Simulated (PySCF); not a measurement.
## Electronic structure of CH15NOSi5 in real space

Input file:

```
{"job": {"kind": "nmr", "xc": "PBE0", "basis": "pcSseg-1"}, "charge": 0, "multiplicity": 1}
N      0.183080     1.852005    -1.952864
Si     1.214207     0.541542    -1.489198
O      0.255617    -0.755980    -1.237831
Si    -1.163400    -1.519040    -1.168142
C     -2.498442    -0.367044    -0.462029
Si    -2.092467     0.415001     1.214915
Si     2.387072     0.710250     0.494042
Si     2.159778    -1.061308     1.968884
H     -0.643450     2.027493    -1.403058
H      0.605742     2.727337    -2.214935
H      1.946398     0.242871    -2.725574
H     -1.520544    -1.947250    -2.522542
H     -0.901723    -2.651914    -0.279495
H     -3.427063    -0.930652    -0.372855
H     -2.697077     0.424996    -1.186017
H     -1.928524    -0.611163     2.246315
H     -0.870666     1.228822     1.139217
H     -3.197763     1.302063     1.606373
H      3.815824     0.938873     0.188578
H      2.041764     1.975077     1.186477
H      2.581899    -0.758151     3.342683
H      0.776842    -1.538377     2.073363
H      2.968144    -2.218466     1.563772
```

Command:

```sh
OMP_NUM_THREADS=1 python probes_run.py task.json out
```

Geometry: GFN2-xTB.

Computed with PBE0/pcSseg-1, SCF density, gas phase, non-relativistic (PySCF).

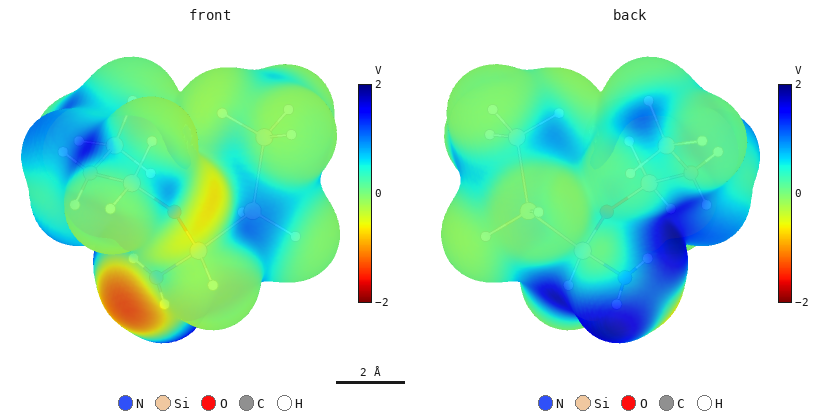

Figure 1. The electrostatic potential painted on the density surface at 0.002 e/bohr³, seen from the front and from behind; the colour scale runs from red (negative) to blue (positive).

### Describe the electrostatic potential map.

The most negative region (about −1.3 V) lies over N1, the most positive (about +1.8 V) over Si2, H9 and H10. N1 is a likely acceptor of a hydrogen bond.

### How polar is the molecule by this calculation?

Its dipole moment is 1.94 D.

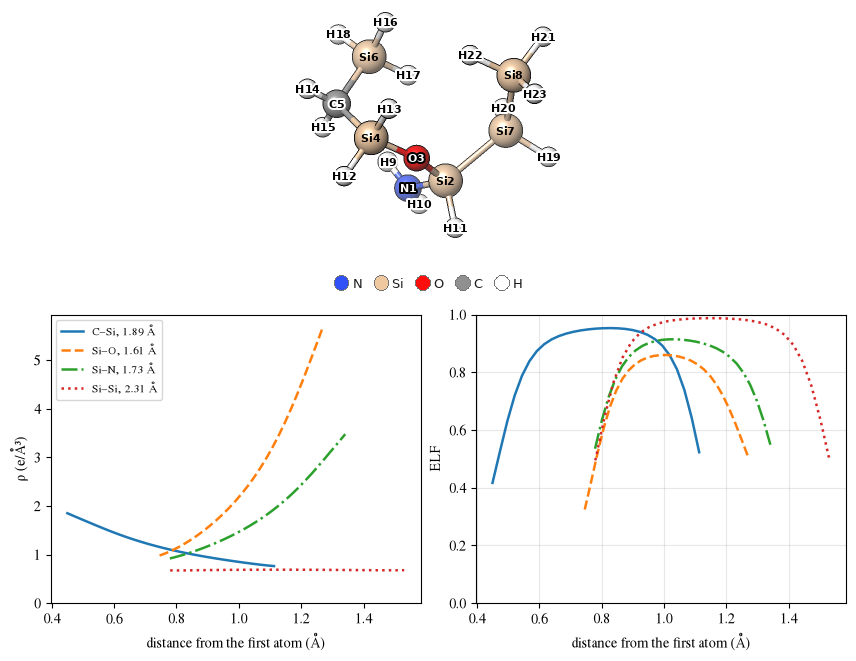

Figure 2. Electron density and electron localisation function along straight lines between neighbouring atoms. The curves leave out the atomic cores. The structure is drawn too.

### Compare the contacts.

C–Si (1.89 Å): ρ at the midpoint is about 0.9 e/Å³; the ELF peaks at about 0.95 between the atoms; localised, covalent bonding.
Si–O (1.61 Å): ρ at the midpoint is about 1.2 e/Å³; the ELF peaks at about 0.85 between the atoms: a short, strongly polar bond.
Si–N (1.73 Å): the density is about 1.1 e/Å³ at the midpoint; the ELF peaks at about 0.90 between the atoms (a shared but strongly polarised pair).
Si–Si (2.31 Å): ρ at the midpoint is about 0.69 e/Å³; the ELF peaks at about 1 between the atoms; a shared electron pair.

Run time: the PBE0/pcSseg-1 NMR shielding run behind this (23 atoms in its input) took 3.4 min of wall time on one thread of Intel Xeon at 2.5 GHz, with a peak memory of 1.2 GiB. The host was shared with other jobs.
